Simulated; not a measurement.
```sh
dft run in.yaml --threads 2 --pin off --events-out ev --progress --plain --max-ram 4352MiB
```

```yaml
crystal:
  periodic: [false, false, false]
  atoms:
    - {symbol: Cl, position_ang: [0.801940, 1.695999, -1.609320]}
    - {symbol: C, position_ang: [-0.310189, 0.670619, -0.659481]}
    - {symbol: Al, position_ang: [0.265599, -0.564256, 0.555220]}
    - {symbol: Cl, position_ang: [-1.182549, -1.769610, 1.665494]}
    - {symbol: H, position_ang: [-1.330901, 0.917091, -0.936180]}
    - {symbol: H, position_ang: [1.756100, -0.949843, 0.984277]}
basis:
  gaussian: {orbitals: "def2-TZVPPD.json"}
total_charge: -1
correlation: {method: ccsd_t}
```

What structure does this define?

It has 6 atoms: 1 carbon, 2 hydrogen, 1 aluminium and 2 chlorine (CH2AlCl2(-)). Its SMILES string is `Cl[CH-][AlH][Cl]`. Among its groups: C–Cl bond. The point group is Cs. All atoms lie on one plane. Coordination: 1 C trigonal planar; 1 Al trigonal planar.

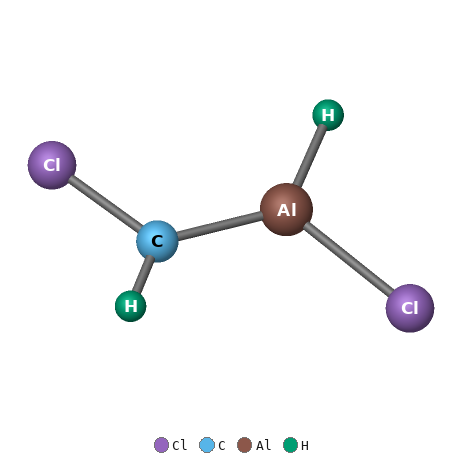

The CCSD(T)/def2-TZVPPD run behind this (6 atoms in its input) took 91 s of wall time on 2 threads of Arm Neoverse V1. The host was shared, so the time is rough. The program was a development build.
